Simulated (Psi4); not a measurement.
**[Se2]−: levels of theory compared**

We compute a comparison of 3 runs (UHF/STO-3G, UHF/cc-pVTZ-DK, UMP2/def2-SVPD) of [Se2]−. 

The results are computed with Psi4 1.11.

4 further runs of the same task are left out: 1 for a known fault of the program, 1 that didn't finish, 2 set aside as unsound or not needed.

### Step 1. Starting point

The species is [Se2]− (2 atoms), meant as a doublet with charge -1. The shape comes from GFN2-xTB, which is rough for such elements, and wasn't checked as a minimum.

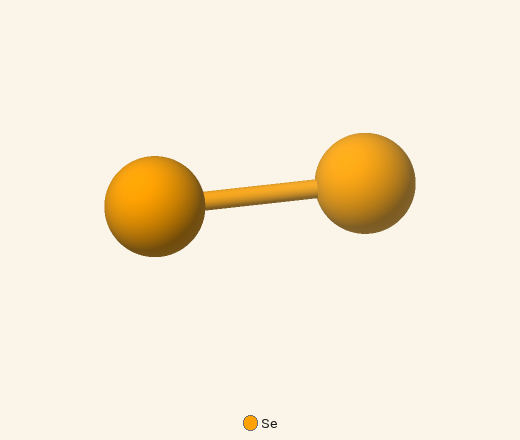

The structure, seen from a chosen angle (selenium orange).

### Step 2. Energy and forces at UHF/STO-3G (run 1)

The input, se2.dat:

```
memory 1600 MB

molecule mol {
  -1 2
  Se
  Se 1 2.254989
  symmetry c1
  no_reorient
  no_com
}

set basis STO-3G
set reference uhf
set puream true
set e_convergence 1e-09
set d_convergence 1e-08
set scf_type pk
set maxiter 200

energy_value, wavefunction = gradient('scf', return_wfn=True)
```

Launch:

```sh
$ psi4 se2.dat se2.out -n 1
```

se2.out:

```text
[...]
  Running in c1 symmetry.
[...]
  Nuclear repulsion =  271.277977646241311
[...]
  Multiplicity = 2
[...]
  Nalpha       = 35
  Nbeta        = 34
[...]
    Number of basis functions: 36
[...]
   @UHF iter   1: -4747.00618307203968   -4.41675e+00   6.70939e-03 DIIS/ADIIS
[...]
   @UHF iter   7: -4747.01771165787613    9.09495e-13   1.52057e-09 DIIS
[...]
   @S^2 Observed:                7.508905409E-01
[...]
    Orbital Energies [Eh]
    ---------------------
    Alpha Occupied:
       1A   -455.205600     2A   -455.205594     3A    -58.377218
       4A    -58.376045     5A    -53.091653     6A    -53.091639
       7A    -53.090738     8A    -53.090696     9A    -53.088477
      10A    -53.088463    11A     -7.858587    12A     -7.858053
      13A     -5.700038    14A     -5.698683    15A     -5.698203
      16A     -5.697745    17A     -5.686536    18A     -5.685621
      19A     -1.316347    20A     -1.314904    21A     -1.314566
      22A     -1.314553    23A     -1.306460    24A     -1.306446
      25A     -1.301465    26A     -1.301463    27A     -1.299955
      28A     -1.299839    29A     -0.555599    30A     -0.367374
      31A     -0.078329    32A     -0.058043    33A     -0.047251
      34A      0.039982    35A      0.072758
[...]
  @UHF Final Energy: -4747.01771165787613
   => Energetics <=
    Nuclear Repulsion Energy =            271.2779776462413110
    One-Electron Energy =               -7217.5924886500033608
    Two-Electron Energy =                2199.2967993458855744
    Total Energy =                      -4747.0177116578761343
  UHF NO Occupations:
  HONO-2 :   33  A 2.0000000
  HONO-1 :   34  A 1.9995546
[...]
 Multipole Moments:
 ------------------------------------------------------------------------------------
     Multipole            Electronic (a.u.)      Nuclear  (a.u.)        Total (a.u.)
 ------------------------------------------------------------------------------------
 L = 1.  Multiply by 2.5417464519 to convert [e a0] to [Debye]
 Dipole X            :          0.0000000            0.0000000            0.0000000
 Dipole Y            :          0.0000000            0.0000000            0.0000000
 Dipole Z            :         -0.0000000            0.0000000           -0.0000000
 Magnitude           :                                                    0.0000000
[...]
  -Total Gradient:
     Atom            X                  Y                   Z
    ------   -----------------  -----------------  -----------------
       1        0.000000000000    -0.000000000000    -0.006019467082
       2       -0.000000000000     0.000000000000     0.006019467082
[...]
```

Wall time 1.6 s (1 thread of Intel Xeon 6975P-C (Granite Rapids), shared host); peak memory 0.2 GiB.

### Step 3. A single-point energy at UHF/cc-pVTZ-DK (density fitting) (run 2)

The input, se2.xyz:

```xyz
2
Se2
Se    -0.714290     0.870930    -0.050150
Se     0.714290    -0.870930     0.050150
```

The input, job.py:

```python
import psi4

psi4.set_memory('1600 MB')
psi4.set_num_threads(1)
psi4.core.set_output_file('se2.out', False)

with open('se2.xyz') as f:
    atoms = ''.join(f.readlines()[2:])
molecule = psi4.geometry('-1 2\n' + atoms + 'no_reorient\nno_com')

psi4.set_options({
    'reference': 'uhf',
    'basis_guess': True,
})

e_tot, wfn = psi4.energy('hf/cc-pVTZ-DK', return_wfn=True)
print(f'total energy {e_tot:.8f} hartree = {e_tot * 27.211386:.5f} eV')
for k, v in sorted(psi4.core.scalar_variables().items()):
    print(f'{k:45s} {v:18.10f}')
```

Launch:

```sh
$ python job.py
```

se2.out:

```text
[...]
  Running in ci symmetry.
[...]
  Nuclear repulsion =  271.277930275634731
[...]
  Multiplicity = 2
[...]
  Nalpha       = 35
  Nbeta        = 34
[...]
    Number of basis functions: 46
[...]
   @DF-UHF iter   1: -4776.70565114634792   -5.63456e+00   2.61505e-02 ADIIS/DIIS
[...]
   @DF-UHF iter   8: -4763.03937394241802   -8.12270e-09   2.21309e-07 DIIS
[...]
   @S^2 Observed:                7.747556078E-01
[...]
    Orbital Energies [Eh]
    ---------------------
    Alpha Occupied:
       1Au  -451.733995     1Ag  -451.729385     2Au   -59.203505
       2Ag   -59.198183     3Ag   -53.753642     3Au   -53.753626
       4Au   -53.751050     4Ag   -53.750951     5Ag   -53.750173
       5Au   -53.750157     6Au    -8.502701     6Ag    -8.498571
       7Au    -6.410690     7Ag    -6.410664     8Ag    -6.406158
       8Au    -6.405912     9Au    -6.399584     9Ag    -6.399557
      10Ag    -2.422209    10Au    -2.420469    11Ag    -2.418824
      11Au    -2.418423    12Au    -2.412640    12Ag    -2.411014
      13Ag    -2.410864    13Au    -2.410713    14Ag    -2.409031
      14Au    -2.407966    15Ag    -0.729931    15Au    -0.557531
      16Au    -0.231003    16Ag    -0.223835    17Au    -0.199548
      17Ag    -0.123203    18Ag    -0.085914
[...]
  @DF-UHF Final Energy: -4763.03937394241802
   => Energetics <=
    Nuclear Repulsion Energy =            271.2779302756347306
    One-Electron Energy =               -7216.8772833193388578
    Two-Electron Energy =                2182.5599791012855349
    Total Energy =                      -4763.0393739424189334
  UHF NO Occupations:
  HONO-2 :   16 Au 1.9980504
  HONO-1 :   17 Au 1.9914740
[...]
 Multipole Moments:
 ------------------------------------------------------------------------------------
     Multipole            Electronic (a.u.)      Nuclear  (a.u.)        Total (a.u.)
 ------------------------------------------------------------------------------------
 L = 1.  Multiply by 2.5417464519 to convert [e a0] to [Debye]
 Dipole X            :          0.0000000            0.0000000            0.0000000
 Dipole Y            :          0.0000000            0.0000000            0.0000000
 Dipole Z            :          0.0000000            0.0000000            0.0000000
 Magnitude           :                                                    0.0000000
[...]
```

On the terminal:

```text
total energy -4763.03937394 hartree = -129608.90294 eV
CURRENT ENERGY                                  -4763.0393739424
CURRENT REFERENCE ENERGY                        -4763.0393739424
DD SOLVATION ENERGY                                 0.0000000000
HF KINETIC ENERGY                                5171.1985587448
HF POTENTIAL ENERGY                             -9934.2379326872
HF TOTAL ENERGY                                 -4763.0393739424
HF VIRIAL RATIO                                     1.9210706802
NUCLEAR REPULSION ENERGY                          271.2779302756
ONE-ELECTRON ENERGY                             -7216.8772833193
PCM POLARIZATION ENERGY                             0.0000000000
PE ENERGY                                           0.0000000000
SCF ITERATION ENERGY                            -4763.0393739424
SCF ITERATIONS                                      8.0000000000
SCF TOTAL ENERGY                                -4763.0393739424
TWO-ELECTRON ENERGY                              2182.5599791013
```

It took 5.1 s on 1 thread of Intel Xeon 6975P-C (Granite Rapids), shared host; peak memory 0.61 GiB.

### Step 4. A single-point energy at UMP2/def2-SVPD (density fitting for correlation, ddPCM chloroform) (run 3)

The input, job.inp:

```
memory 1600 MB

molecule system {
  -1 2
  Se    -1.34981247     1.64581917    -0.09476977
  Se     1.34981247    -1.64581917     0.09476977
  units bohr
  symmetry c1
}

set {
  basis         def2-SVPD
  reference     uhf
  scf_type      pk
  freeze_core   true
  mp2_type      df
  ddx           true
  ddx_model     pcm
  ddx_solvent   chloroform
  ddx_radii_set uff
}

result = energy("mp2")
```

Launch:

```sh
$ psi4 job.inp job.out -n 1
```

job.out:

```text
[...]
  Running in c1 symmetry.
[...]
  Nuclear repulsion =  271.277931020569781
[...]
  Multiplicity = 2
[...]
  Nalpha       = 35
  Nbeta        = 34
[...]
    Number of basis functions: 82
[...]
   @UHF iter   1: -4798.35858658182951   -5.56122e+00   2.63035e-02 DIIS/ADIIS
[...]
   @UHF iter  32: -4799.23321464964647   -1.45519e-11   9.58696e-09 DIIS
[...]
   @S^2 Observed:                7.760605100E-01
[...]
    Orbital Energies [Eh]
    ---------------------
    Alpha Occupied:
       1A   -460.731757     2A   -460.731735     3A    -60.557937
       4A    -60.557931     5A    -54.176198     6A    -54.176181
       7A    -54.174349     8A    -54.174287     9A    -54.172835
      10A    -54.172818    11A     -8.839688    12A     -8.839612
      13A     -6.578623    14A     -6.578581    15A     -6.576147
      16A     -6.575822    17A     -6.567264    18A     -6.567222
      19A     -2.568517    20A     -2.566404    21A     -2.564804
      22A     -2.564611    23A     -2.558683    24A     -2.557100
      25A     -2.555969    26A     -2.555816    27A     -2.554361
      28A     -2.553484    29A     -0.899210    30A     -0.724804
      31A     -0.384639    32A     -0.379161    33A     -0.355318
      34A     -0.274778    35A     -0.240763
[...]
  @UHF Final Energy: -4799.23321464964647
   => Energetics <=
    Nuclear Repulsion Energy =            271.2779310205697811
    One-Electron Energy =               -7244.4988892524515904
    Two-Electron Energy =                2174.0618678140731390
    DD Solvation Energy =                 -0.0741242318374270
    Total Energy =                      -4799.2332146496455607
  UHF NO Occupations:
  HONO-2 :   33  A 1.9983827
[...]
 Multipole Moments:
 ------------------------------------------------------------------------------------
     Multipole            Electronic (a.u.)      Nuclear  (a.u.)        Total (a.u.)
 ------------------------------------------------------------------------------------
 L = 1.  Multiply by 2.5417464519 to convert [e a0] to [Debye]
 Dipole X            :         -0.0000000            0.0000000           -0.0000000
 Dipole Y            :         -0.0000000            0.0000000           -0.0000000
 Dipole Z            :         -0.0000000            0.0000000           -0.0000000
 Magnitude           :                                                    0.0000000
[...]
```

It took 6.9 s on 1 thread of Intel Xeon 6975P-C (Granite Rapids), shared host; peak memory 0.3 GiB.

### Step 5. Overview of the runs

| run | level | task | integrals | energy (Eh) | HOMO energy (eV) | LUMO energy (eV) | ⟨S²⟩ | wall time |
| --- | --- | --- | --- | --- | --- | --- | --- | --- |
| 1 | UHF/STO-3G | gradient | pk | -4747.017712 | 2.45 | 10.57 | 0.751 | 1.6 s |
| 2 | UHF/cc-pVTZ-DK (density fitting) | energy | df | -4763.039374 | -2.01 | 5.45 | 0.775 | 5.1 s |
| 3 | UMP2/def2-SVPD (density fitting for correlation, ddPCM chloroform) | energy | pk | -4799.702229 | -6.18 | 1.03 | 0.776 | 6.9 s |

### Step 6. Results

```
                                                         quantity           value
                                              run 3: total energy  -4799.70223 Eh
run 3: HOMO energy (Hartree–Fock orbitals) (highest over α and β)        -6.18 eV
 run 3: LUMO energy (Hartree–Fock orbitals) (lowest over α and β)         1.03 eV
              run 3: correlation energy (18 core orbitals frozen)      -469.0 mEh
                                run 3: solvent term in the energy   -194.6 kJ/mol
                         run 3: ⟨S²⟩ of the reference determinant           0.776
```

In run 1 the HOMO lies above zero, so the outermost electron may be held by the basis alone. In run 1 the basis is minimal, so the values are rough. In run 2 relativity is left out where basis or elements ask for it. All runs together took 14 s, the longest 6.9 s.
